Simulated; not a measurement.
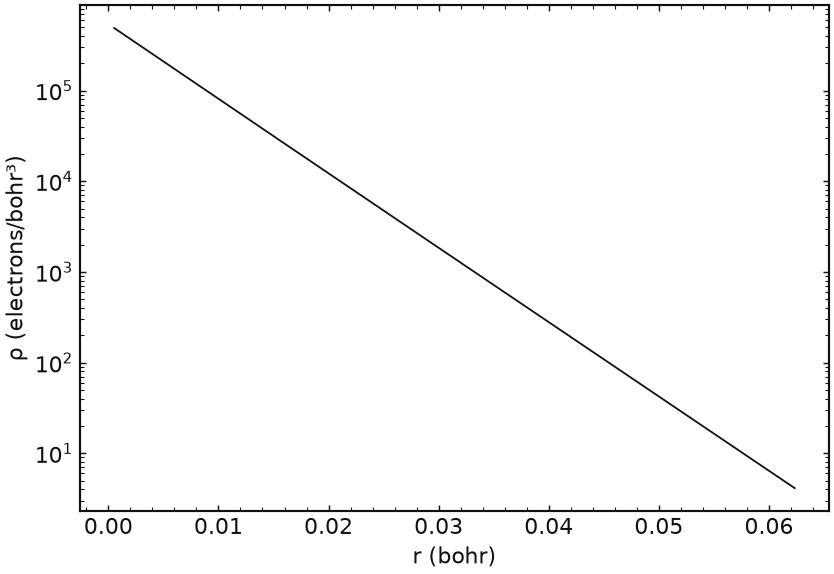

System: the americium ion Am⁹³⁺, configuration 1s2. Computed with the in-house radial solver: non-relativistic Kohn-Sham, PBE, spin-polarised, spherical densities, point nucleus.

The plot shows the electron density ρ(r) on a logarithmic scale.

> Describe it and give its main numbers.

The density falls from 490000 electrons/bohr³ at the inner end (r = 0.00053 bohr) to 0.001 at r = 0.106 bohr, a common measure of the size of an atom or ion. The highest occupied orbital, 1s (⟨r⟩ = 0.0159 bohr, −120.6 keV), is also the most diffuse and sets the fall-off far out: over the last part drawn ln ρ falls by 190 per bohr, against 2√(−2ε) = 190 for the pure exponential. At the nucleus d ln ρ/dr is −190 per bohr, near the cusp value −2Z = −190.

Timing: the run behind this took 0.06 s on one thread (processor not recorded).
